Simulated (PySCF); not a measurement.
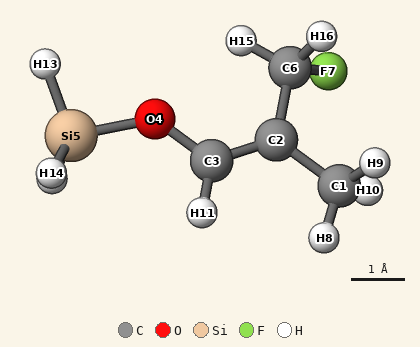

Fig. 1: The input geometry (ball-and-stick view, seen at a tilt; atoms are numbered from 1 in the order of the input). Bond lengths as drawn: C–C 1.33 to 1.50 Å, C–F 1.38 Å, C–H 1.08 to 1.10 Å, C–O 1.35 Å, H–Si 1.45 to 1.47 Å and O–Si 1.63 Å.

**Spin–spin coupling calculation, with input and output: C4H9FOSi**

System: C4H9FOSi.
Method: PBE0/def2-SVPD indirect spin-spin coupling, non-relativistic, gas phase (PySCF 2.14.0).

The run did not end well. The geometry comes from this level: GFN2-xTB.

### Input
```
{"job": {"kind": "j", "xc": "PBE0", "basis": "def2-SVPD", "scf": {"diis": false, "damp": 2.0, "max_cycle": 73}}, "charge": 0, "multiplicity": 1}
C     -2.018882    -1.087374     0.665249
C     -0.907947    -0.141817     0.331995
C      0.355165    -0.536062     0.198543
O      1.356756     0.308090    -0.122901
Si     2.976963     0.157426    -0.060612
C     -1.293549     1.299005     0.154509
F     -2.001567     1.756992     1.246778
H     -1.638382    -2.090029     0.836290
H     -2.743642    -1.117762    -0.148240
H     -2.538469    -0.744706     1.558984
H      0.629794    -1.576947     0.322949
H      3.430537     0.039594     1.326316
H      3.341505     1.409509    -0.701732
H      3.409428    -1.032193    -0.798264
H     -0.410003     1.934677     0.055413
H     -1.955306     1.430542    -0.710709
```

The first line tells a small driver script what to run in PySCF; the rest is the geometry in Å.

Run on 1 CPU thread, shared host.

Command:
```bash
OMP_NUM_THREADS=1 python <driver script> task.json out
```

### Output
```
damping 2.00 in the first 6 cycles
final grid: 127920 points
cycle   1  E = -621.4967653537  dE =  7.522e-01  |g| = 6.913e-01  |ddm| = 6.765e+00
cycle   2  E = -620.6649755767  dE =  8.318e-01  |g| = 2.214e+00  |ddm| = 2.087e+00
cycle   3  E = -611.3032116111  dE =  9.362e+00  |g| = 6.136e+00  |ddm| = 1.191e+01
cycle   4  E = -565.5083352929  dE =  4.579e+01  |g| = 1.249e+01  |ddm| = 1.974e+02
cycle   5  E = -390.2800525128  dE =  1.752e+02  |g| = 1.299e+01  |ddm| = 3.478e+02
cycle   6  E = -373.9589241301  dE =  1.632e+01  |g| = 1.189e+01  |ddm| = 8.877e+02
cycle   7  E = -353.3150530978  dE =  2.064e+01  |g| = 1.925e+01  |ddm| = 9.162e+02
cycle   8  E = -300.7187449199  dE =  5.260e+01  |g| = 1.383e+01  |ddm| = 4.700e+02
cycle   9  E = -313.1220392540  dE = -1.240e+01  |g| = 1.785e+01  |ddm| = 6.371e+02
cycle  10  E = -301.7694842637  dE =  1.135e+01  |g| = 1.577e+01  |ddm| = 6.228e+02
[... 53 cycles left out ...]
cycle  64  E = -298.7112554542  dE =  1.134e+01  |g| = 1.670e+01  |ddm| = 6.146e+02
cycle  65  E = -310.0488193089  dE = -1.134e+01  |g| = 1.846e+01  |ddm| = 6.146e+02
cycle  66  E = -298.7112554542  dE =  1.134e+01  |g| = 1.670e+01  |ddm| = 6.146e+02
cycle  67  E = -310.0488193089  dE = -1.134e+01  |g| = 1.846e+01  |ddm| = 6.146e+02
cycle  68  E = -298.7112554542  dE =  1.134e+01  |g| = 1.670e+01  |ddm| = 6.146e+02
cycle  69  E = -310.0488193089  dE = -1.134e+01  |g| = 1.846e+01  |ddm| = 6.146e+02
cycle  70  E = -298.7112554542  dE =  1.134e+01  |g| = 1.670e+01  |ddm| = 6.146e+02
cycle  71  E = -310.0488193089  dE = -1.134e+01  |g| = 1.846e+01  |ddm| = 6.146e+02
cycle  72  E = -298.7112554542  dE =  1.134e+01  |g| = 1.670e+01  |ddm| = 6.146e+02
cycle  73  E = -310.0488193089  dE = -1.134e+01  |g| = 1.846e+01  |ddm| = 6.146e+02
SCF not converged, last energy = -310.0488193089
```

### Outcome

| quantity | value |
| --- | --- |
| outcome | not converged |
| total energy | −310.048819 hartree |
| HOMO | −131.51 eV |
| LUMO | −128.25 eV |
| dipole moment | 493.41 D |
| wall time | 97 s |
| peak memory | 0.78 GiB |

### Diagnosis

Some settings of this run were drawn to be unusual or wrong. The run did not converge. At least one of its steps failed, so the values that rest on that step are not results.

Hardware used: one thread of AMD EPYC 7R43. The machine was shared with other jobs.
